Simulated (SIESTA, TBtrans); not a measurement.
# Green-function transport: 5 layers of MgO(001) between Fe (100) leads (relaxed at zero bias, lead layers held), part 4 of 5

A study of how the conductance of 5 layers of MgO(001) between Fe (100) leads (relaxed at zero bias, lead layers held) changes with the level of theory. The current runs along the third cell vector; the first and last atoms are layers of the leads.

SIESTA 5.4.2 and TBtrans 5.4.2; PBE, numerical atomic orbitals (DZP), PseudoDojo norm-conserving files converted to PSML; other levels are named step by step (the session's first sound run).

So far. Step 3 (One principal layer of the lead): SIESTA lists orbital radii in bohr. The longest on the lead's atoms, 6.58 bohr, is 3.48 Å, so two such orbitals overlap up to 6.96 Å; the nearest atoms of layers two apart are 10.23 Å apart. The projectors of the pseudopotentials let the Hamiltonian reach a little farther than the overlap. Step 4 (The junction at zero bias, case PBE, DZP, periodic): This run is periodic; the leads' self-energies come in only at the next step.

### Step 5. Transmission at zero bias, case PBE, DZP, periodic

This step: PBE, numerical atomic orbitals (DZP), PseudoDojo norm-conserving files converted to PSML; Hamiltonian of the periodic cell between leads' self-energies (TBtrans 5.4.2).

T(E) comes from the Green function of the saved Hamiltonian with both leads attached, energy by energy.

TBT.fdf

```
TS.Voltage 0 eV
TBT.HS DEV.TSHS
%block TBT.k
  18 0 0 0.0
  0 18 0 0.0
  0 0 1 0.0
%endblock TBT.k
%block TBT.Contour.line
  from -1.02 eV to 1.02 eV
  delta 0.04 eV
  method mid-rule
%endblock TBT.Contour.line
TBT.T.Bulk true
TBT.DOS.Gf true
TBT.T.Eig 0
TBT.Elecs.Eta 0.0001 eV
%include DEV.fdf
```

Run with:

```console
OMP_NUM_THREADS=1 mpirun -n 4 tbtrans TBT.fdf > periodic.tbt0.out
```

The program printed:

```text
[set-up: chosen lines alone; mixer, timer, moment and ruler lines and repeats of a warning are left out throughout]
                           *  WELCOME TO TBtrans  *
reinit: Reading from file TBT.fdf
reinit: System Label: DEV
tbt: Number of transport k-points = 164
tbt: Electronic temperature (reference)             =  300.0000 K
tbt: No applied bias
tbt:           >> Electrodes <<
tbt: >> Left
tbt:   Chemical shift                               =    0.000000 eV
tbt:   Electronic temperature                       =  300.000000 K
tbt:   Electrode self-energy imaginary Eta          =  0.1000E-03 eV
tbt: >> Right
tbt:   Chemical shift                               =    0.000000 eV
tbt:   Electronic temperature                       =  300.000000 K
tbt:   Electrode self-energy imaginary Eta          =  0.1000E-03 eV
ts:              >> TBtrans contour <<
 Left principal cell is perfect!
 Right principal cell is perfect!
Region (15): [A]-device
  [ 7 -- 21 ]
  [ 1 -- 6 ]
  [ 22 -- 27 ]
  [ 18 -- 21 ]
Region (4): [TRI] device region
tbt: [memory] sum of electrode and sparse: 10.631 MB
tbt: Estimated file size of DEV.TBT_UP.nc: 13.922 MB
[...]
Currents (ensure entire Fermi function window):
Left -> Right, V [V] / I [A]:  0.00000     V /  0.00000     A
Left -> Right, V [V] / P [W]:  0.00000     V /  0.00000     W
[...]
tbt: Estimated file size of DEV.TBT_DN.nc: 13.922 MB
[...]
Currents (ensure entire Fermi function window):
Left -> Right, V [V] / I [A]:  0.00000     V /  0.00000     A
Left -> Right, V [V] / P [W]:  0.00000     V /  0.00000     W
```

Run time: 9 min. Hardware: 4 MPI ranks of Arm Neoverse V2, shared host; peak memory 0.3 GiB.

This step gave:

| Item | Value |
| --- | --- |
| transmission of spin up | 5.76e-4 |
| transmission of spin down | 2.58e-5 |
| open channels, spin up | 1.868 |
| open channels, spin down | 0.9433 |
| conductance | 4.87e-4 G₀ |
| conductance per area | 4.59e11 S/m² |

Each spin. The transmission by energy, zero at the Fermi level:

```
energy (eV)      up     down
     -1.000  3.3e-4   2.9e-6
     -0.880  4.6e-4   3.8e-6
     -0.760  5.1e-4   5.0e-6
     -0.640  5.3e-4   8.6e-6
     -0.520  5.3e-4   6.4e-6
     -0.400  5.4e-4   3.1e-6
     -0.280  5.5e-4   4.1e-6
     -0.160  5.6e-4   3.0e-6
     -0.040  5.7e-4   2.8e-6
      0.000  5.8e-4   2.6e-5
      0.040  5.8e-4  0.00207
      0.160  6.0e-4   1.7e-6
      0.280  6.2e-4   1.8e-6
      0.400  6.5e-4   3.2e-6
      0.520  6.8e-4   6.8e-6
      0.640  7.3e-4   1.3e-5
      0.760  7.8e-4   7.1e-5
      0.880  8.4e-4   9.1e-5
      1.000  9.1e-4   1.9e-4
```

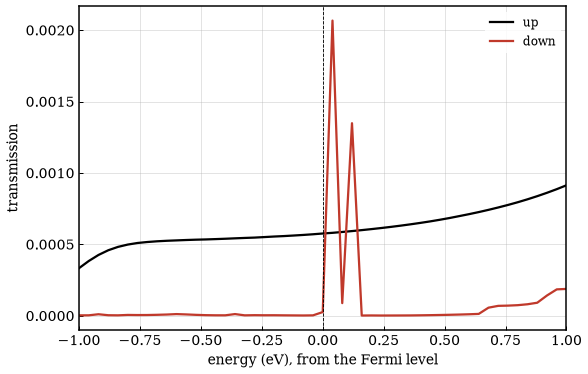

Transmission, plotted against energy.

At the mean Fermi level; k in fractions of b1, b2. Transmission by k, spin up, the first 40 of 164 rows:

| k1 | k2 | weight | t |
| --- | --- | --- | --- |
| -0.4444 | 0 | 0.006173 | 1.06e-7 |
| -0.3889 | 0 | 0.006173 | 2.82e-6 |
| -0.3333 | 0 | 0.006173 | 1.75e-7 |
| -0.2778 | 0 | 0.006173 | 5.52e-6 |
| -0.2222 | 0 | 0.006173 | 2.61e-6 |
| -0.1667 | 0 | 0.006173 | 4.36e-4 |
| -0.1111 | 0 | 0.006173 | 0.004427 |
| -0.05556 | 0 | 0.006173 | 0.01699 |
| 0 | 0 | 0.003086 | 0.02672 |
| 0.5 | 0 | 0.003086 | 7.58e-13 |
| -0.4444 | 0.05556 | 0.006173 | 8.18e-8 |
| -0.3889 | 0.05556 | 0.006173 | 1.33e-6 |
| -0.3333 | 0.05556 | 0.006173 | 1.30e-7 |
| -0.2778 | 0.05556 | 0.006173 | 2.34e-6 |
| -0.2222 | 0.05556 | 0.006173 | 3.70e-6 |
| -0.1667 | 0.05556 | 0.006173 | 2.95e-4 |
| -0.1111 | 0.05556 | 0.006173 | 0.002838 |
| -0.05556 | 0.05556 | 0.006173 | 0.01077 |
| 0 | 0.05556 | 0.006173 | 0.01699 |
| 0.05556 | 0.05556 | 0.006173 | 0.01077 |
| 0.1111 | 0.05556 | 0.006173 | 0.002838 |
| 0.1667 | 0.05556 | 0.006173 | 2.95e-4 |
| 0.2222 | 0.05556 | 0.006173 | 3.70e-6 |
| 0.2778 | 0.05556 | 0.006173 | 2.34e-6 |
| 0.3333 | 0.05556 | 0.006173 | 1.30e-7 |
| 0.3889 | 0.05556 | 0.006173 | 1.33e-6 |
| 0.4444 | 0.05556 | 0.006173 | 8.18e-8 |
| 0.5 | 0.05556 | 0.006173 | 6.79e-11 |
| -0.4444 | 0.1111 | 0.006173 | 1.16e-10 |
| -0.3889 | 0.1111 | 0.006173 | 2.39e-8 |
| -0.3333 | 0.1111 | 0.006173 | 1.35e-8 |
| -0.2778 | 0.1111 | 0.006173 | 2.86e-9 |
| -0.2222 | 0.1111 | 0.006173 | 6.03e-6 |
| -0.1667 | 0.1111 | 0.006173 | 1.04e-4 |
| -0.1111 | 0.1111 | 0.006173 | 7.69e-4 |
| -0.05556 | 0.1111 | 0.006173 | 0.002838 |
| 0 | 0.1111 | 0.006173 | 0.004427 |
| 0.05556 | 0.1111 | 0.006173 | 0.002838 |
| 0.1111 | 0.1111 | 0.006173 | 7.69e-4 |
| 0.1667 | 0.1111 | 0.006173 | 1.04e-4 |

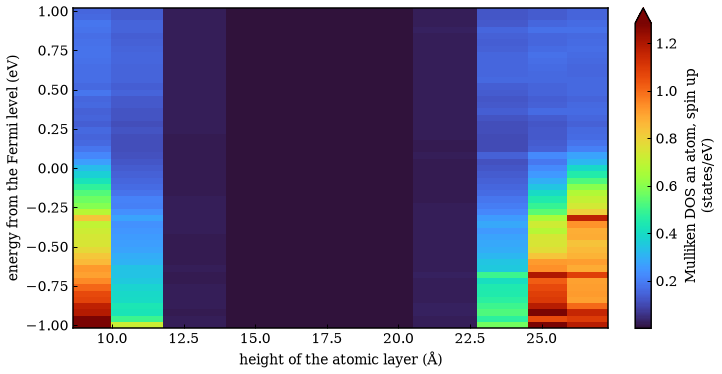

Mulliken DOS an atom, spin up over height of the atomic layer and energy from the Fermi level.

At the mean Fermi level; k in fractions of b1, b2. Transmission by k, spin down, the first 40 of 164 rows:

```csv
k1,k2,weight,t
-0.4444,0,0.006173,1.91e-6
-0.3889,0,0.006173,1.69e-7
-0.3333,0,0.006173,1.71e-9
-0.2778,0,0.006173,4.18e-9
-0.2222,0,0.006173,7.63e-11
-0.1667,0,0.006173,7.16e-10
-0.1111,0,0.006173,4.57e-8
-0.05556,0,0.006173,1.08e-7
0,0,0.003086,4.32e-7
0.5,0,0.003086,6.57e-6
-0.4444,0.05556,0.006173,2.19e-6
-0.3889,0.05556,0.006173,2.55e-6
-0.3333,0.05556,0.006173,7.13e-4
-0.2778,0.05556,0.006173,1.79e-4
-0.2222,0.05556,0.006173,7.79e-6
-0.1667,0.05556,0.006173,1.29e-6
-0.1111,0.05556,0.006173,2.78e-7
-0.05556,0.05556,0.006173,1.28e-6
0,0.05556,0.006173,1.08e-7
0.05556,0.05556,0.006173,1.28e-6
0.1111,0.05556,0.006173,2.78e-7
0.1667,0.05556,0.006173,1.29e-6
0.2222,0.05556,0.006173,7.79e-6
0.2778,0.05556,0.006173,1.79e-4
0.3333,0.05556,0.006173,7.13e-4
0.3889,0.05556,0.006173,2.55e-6
0.4444,0.05556,0.006173,2.19e-6
0.5,0.05556,0.006173,8.42e-6
-0.4444,0.1111,0.006173,2.28e-7
-0.3889,0.1111,0.006173,2.68e-5
-0.3333,0.1111,0.006173,8.39e-5
-0.2778,0.1111,0.006173,4.70e-6
-0.2222,0.1111,0.006173,1.61e-7
-0.1667,0.1111,0.006173,2.62e-9
-0.1111,0.1111,0.006173,3.21e-7
-0.05556,0.1111,0.006173,2.78e-7
0,0.1111,0.006173,4.57e-8
0.05556,0.1111,0.006173,2.78e-7
0.1111,0.1111,0.006173,3.21e-7
0.1667,0.1111,0.006173,2.62e-9
```

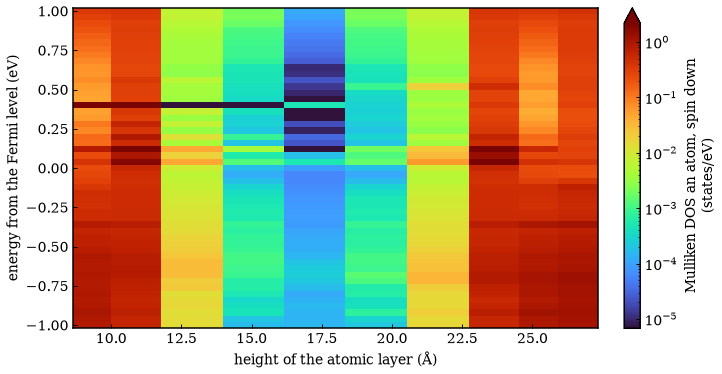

Mulliken DOS an atom, spin down over height of the atomic layer and energy from the Fermi level.

Each spin. Table of open channels of the lead by energy, zero at the Fermi level:

| energy (eV) | up | down |
| --- | --- | --- |
| -1.000 | 2.57 | 2.35 |
| -0.800 | 2.58 | 2.30 |
| -0.600 | 2.35 | 2.71 |
| -0.400 | 2.25 | 2.30 |
| -0.200 | 2.18 | 1.72 |
| 0.000 | 1.87 | 0.943 |
| 0.200 | 1.13 | 0.832 |
| 0.400 | 1.00 | 0.709 |
| 0.600 | 1.10 | 0.814 |
| 0.800 | 1.11 | 1.07 |
| 1.000 | 1.16 | 1.56 |

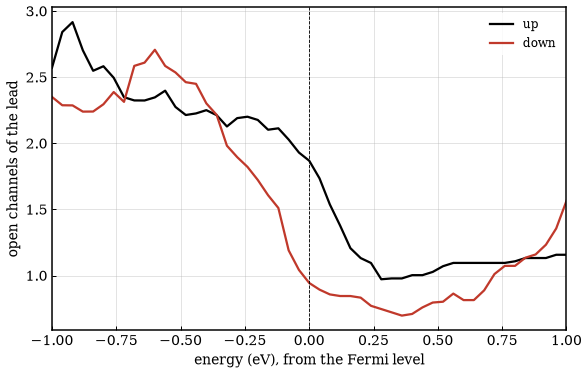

Open channels of the lead, plotted against energy.

The density of states has structure finer than the step of the table below, so its rows give means over 0.1 eV, whole bins alone (the curve runs from -1 to 1 eV). Peaks (eV: height): down -0.68: 5.04, -0.36: 4.47, 0.04: 5.56, 0.12: 7.63, 0.40: 9.64.

Each spin; device region. Table of density of states by energy, zero at the Fermi level; means over each step; values in states/eV:

| energy (eV) | up | down |
| --- | --- | --- |
| -0.9 | 4.47 | 4.48 |
| -0.8 | 4.00 | 4.34 |
| -0.7 | 3.87 | 4.85 |
| -0.6 | 3.42 | 4.47 |
| -0.5 | 3.04 | 3.80 |
| -0.4 | 2.96 | 3.54 |
| -0.3 | 2.85 | 2.96 |
| -0.2 | 2.19 | 2.53 |
| -0.1 | 1.73 | 2.21 |
| 0.0 | 1.28 | 2.82 |
| 0.1 | 0.945 | 4.85 |
| 0.2 | 0.758 | 2.02 |
| 0.3 | 0.756 | 1.13 |
| 0.4 | 0.812 | 4.44 |
| 0.5 | 0.858 | 1.10 |
| 0.6 | 0.898 | 1.00 |
| 0.7 | 0.920 | 1.07 |
| 0.8 | 0.892 | 1.25 |
| 0.9 | 0.891 | 1.47 |

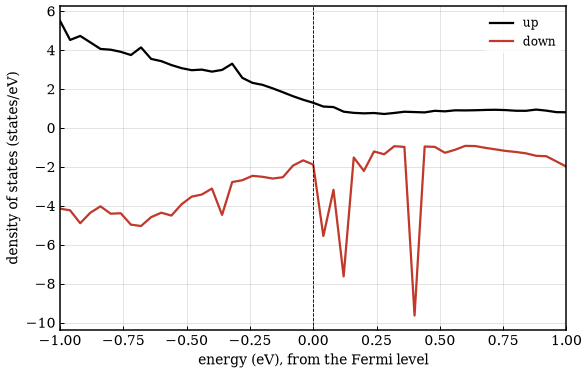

Density of states, plotted against energy. Down spins are drawn negative.

The conductance is 4.9e-4 G0. That is a thermal mean; T at the Fermi level itself gives 3.0e-4 G0, and T(E) is not smooth near it. One point of the energy grid, at +0.04 eV, carries about 55 % of the thermally weighted sum, so the grid doesn't resolve T(E) there and the value is uncertain. By hand: With G0 = 2e²/h = 77.48 µS, G = 4.9e-4 × 77.48 µS = 0.0377 µS, a resistance of 26.5 MΩ a cell. Per area that is a resistance of 2.18 Ω µm². The largest transmission for spin up lies at normal incidence, 0.027. The largest transmission for spin down lies at k = (-0.33, 0.06), 7.1e-4.

### Step 6. The junction at zero bias, case basis SZP

This step: PBE, numerical atomic orbitals (SZP), PseudoDojo norm-conserving files converted to PSML; periodic run of the junction (SIESTA 5.4.2).

Changed here: basis SZP. A smaller basis is cheaper as a rule and a larger one more complete; the conductance shows what that is worth. The electrode was run again at this level first.

DEV.fdf

```
SystemLabel DEV
NumberOfAtoms 27
NumberOfSpecies 3
%block ChemicalSpeciesLabel
  1 26 Fe
  2 8 O
  3 12 Mg
%endblock ChemicalSpeciesLabel
LatticeConstant 1.0 Ang
%block LatticeVectors
  2.866000 0.000000 0.000000
  0.000000 2.866000 0.000000
  0.000000 0.000000 35.908000
%endblock LatticeVectors
AtomicCoordinatesFormat Ang
%block AtomicCoordinatesAndAtomicSpecies
  0.000000 0.000000 0.716500 1
  1.433000 1.433000 2.149500 1
  0.000000 0.000000 3.582500 1
  1.433000 1.433000 5.015500 1
  0.000000 0.000000 6.448500 1
  1.433000 1.433000 7.881500 1
  -0.000000 0.000000 9.307019 1
  1.433000 1.433000 10.649820 1
  1.433000 1.433000 12.896221 2
  0.000000 0.000000 12.871091 3
  0.000000 -0.000000 15.060245 2
  1.433000 1.433000 15.069368 3
  1.433000 1.433000 17.240341 2
  -0.000000 -0.000000 17.256983 3
  0.000000 0.000000 19.418085 2
  1.433000 1.433000 19.418350 3
  1.433000 1.433000 21.590397 2
  -0.000000 0.000000 21.655456 3
  1.433000 1.433000 23.839411 1
  0.000000 0.000000 25.176895 1
  1.433000 1.433000 26.612822 1
  0.000000 0.000000 28.026500 1
  1.433000 1.433000 29.459500 1
  0.000000 0.000000 30.892500 1
  1.433000 1.433000 32.325500 1
  0.000000 0.000000 33.758500 1
  1.433000 1.433000 35.191500 1
%endblock AtomicCoordinatesAndAtomicSpecies
%block DM.InitSpin
  1 2.60
  2 2.60
  3 2.60
  4 2.60
  5 2.60
  6 2.60
  7 2.60
  8 2.60
  19 2.60
  20 2.60
  21 2.60
  22 2.60
  23 2.60
  24 2.60
  25 2.60
  26 2.60
  27 2.60
%endblock DM.InitSpin
XC.Functional GGA
XC.Authors PBE
PAO.BasisSize SZP
PAO.EnergyShift 0.01 Ry
PAO.SplitNorm 0.15
Mesh.Cutoff 300 Ry
ElectronicTemperature 300 K
Spin polarized
MaxSCFIterations 200
SCF.MustConverge true
SCF.DM.Tolerance 0.0001
SCF.H.Tolerance 0.001 eV
SCF.Mixer.Method Pulay
SCF.Mixer.Weight 0.05
SCF.Mixer.History 10
WriteMullikenPop 1
%block kgrid.MonkhorstPack
  10 0 0 0.0
  0 10 0 0.0
  0 0 2 0.0
%endblock kgrid.MonkhorstPack
%block TS.Elecs
  Left
  Right
%endblock TS.Elecs
%block TS.Elec.Left
  HS ELEC.TSHS
  DM-init bulk
  chemical-potential Left
  semi-inf-direction -A3
  electrode-position 1
  bulk true
  Eta 0.0001 eV
  Out-of-core false
  tbt.Out-of-core false
%endblock TS.Elec.Left
%block TS.Elec.Right
  HS ELEC.TSHS
  DM-init bulk
  chemical-potential Right
  semi-inf-direction +A3
  electrode-position end -1
  bulk true
  Eta 0.0001 eV
  Out-of-core false
  tbt.Out-of-core false
%endblock TS.Elec.Right
%block TS.ChemPots
  Left
  Right
%endblock TS.ChemPots
%block TS.ChemPot.Left
  mu V/2
  contour.eq
    begin
      C-Left
      T-Left
    end
%endblock TS.ChemPot.Left
%block TS.Contour.C-Left
  part circle
  from -110.0 eV + V/2 to -10 kT + V/2
  points 40
  method g-legendre
%endblock TS.Contour.C-Left
%block TS.Contour.T-Left
  part tail
  from prev to inf
  points 10
  method g-fermi
%endblock TS.Contour.T-Left
%block TS.ChemPot.Right
  mu -V/2
  contour.eq
    begin
      C-Right
      T-Right
    end
%endblock TS.ChemPot.Right
%block TS.Contour.C-Right
  part circle
  from -110.0 eV - V/2 to -10 kT - V/2
  points 40
  method g-legendre
%endblock TS.Contour.C-Right
%block TS.Contour.T-Right
  part tail
  from prev to inf
  points 10
  method g-fermi
%endblock TS.Contour.T-Right
TS.Elecs.Neglect.Principal true
TS.Contours.Eq.Pole 2.5 eV
%block TS.Contours.nEq
  neq
%endblock TS.Contours.nEq
%block TS.Contour.nEq.neq
  part line
  from -|V|/2 - 5 kT to |V|/2 + 5 kT
  delta 0.02 eV
  method mid-rule
%endblock TS.Contour.nEq.neq
Diag.ParallelOverK true
SaveElectrostaticPotential true
DM.UseSaveDM true
SolutionMethod diagon
TS.HS.Save true
```

Run with:

```console
OMP_NUM_THREADS=1 mpirun -n 4 siesta DEV.fdf > szp.scf0.out
```

The program printed:

```text
[...]
initatomlists: Number of atoms, orbitals, and projectors:     27   306   411
siesta: k-grid: Number of k-points = 116
Attempting to read DM from file... Failed...
InitMesh: MESH = 30 x 30 x 384 = 345600
[...]
iscf     Eharris(eV)        E_KS(eV)     FreeEng(eV)     dDmax    Ef(eV) dHmax(eV)
[...]
scf:   50   -68290.285511   -68290.285504   -68290.326335  0.000142 -3.786580  0.002139
   scf:   51   -68290.285503   -68290.285504   -68290.326335  0.000028 -3.786612  0.002029
   scf:   52   -68290.285502   -68290.285503   -68290.326335  0.000023 -3.786626  0.001190
   scf:   53   -68290.285499   -68290.285501   -68290.326335  0.000025 -3.786672  0.000742
[...]
SCF Convergence by DM+H criterion
max |DM_out - DM_in|         :     0.0000252202
max |H_out - H_in|      (eV) :     0.0007419879
SCF cycle converged after 53 iterations
siesta:         Total =  -68290.285501
siesta:         Fermi =      -3.786672
Job completed
```

Wall time 6.6 min (4 MPI ranks); peak memory 1 GiB.

This step gave:

- free energy: -68290.3263 eV
- Fermi energy: -3.787 eV
- orbitals: 306

Mulliken moment by element, in μB:

```csv
element,atoms,mean,spread (r.m.s.),least,largest
Fe,17,2.37,0.29,2.16,3.12
O,5,0.02,0.02,0.00,0.04
Mg,5,-0.03,0.04,-0.08,0.01
```

The atoms farthest from the mean of their element:

```csv
atom,"x, y, z (Å)",Mulliken moment (μB)
Fe8,"1.43, 1.43, 10.65",3.12
Fe19,"1.43, 1.43, 23.84",3.11
Fe27,"1.43, 1.43, 35.19",2.16
Fe26,"0.00, 0.00, 33.76",2.19
Fe1,"0.00, 0.00, 0.72",2.19
Fe25,"1.43, 1.43, 32.33",2.20
Fe2,"1.43, 1.43, 2.15",2.20
Fe4,"1.43, 1.43, 5.02",2.22
```

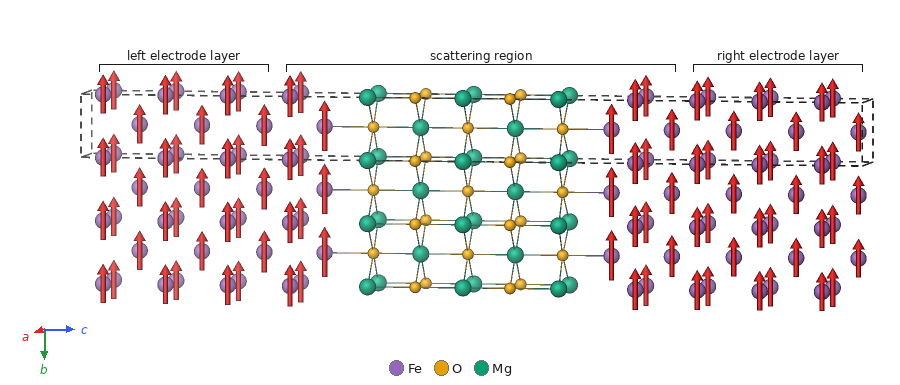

Mulliken moment as arrows, the longest 3.12 μB. Up and down stand for the sign. Arrows give size and sign along the axis of quantisation, drawn up and down the page. 1×3×1 cells are drawn. Some periodic images of atoms are drawn too.

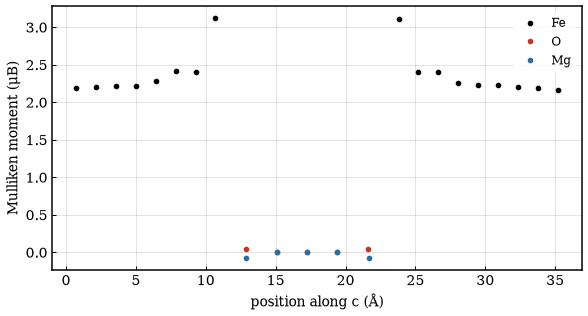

Mulliken moment along the cell.

The largest force on an atom between the electrode layers is 0.48 eV/Å.

[end of part 4 of 5]

[Logs are printed without paths, hosts, clocks, repeated set-up lines and the standing remarks that a program may print on its own settings, such as how far it seeks lower states.]

[Hosts, paths, dates, database ids (printed as entryN), source tags and the programs' standing remarks are cut or masked in the printed files.]

[The hand estimate by Mott's formula is printed only where it lies within 25 % of the full integral.]
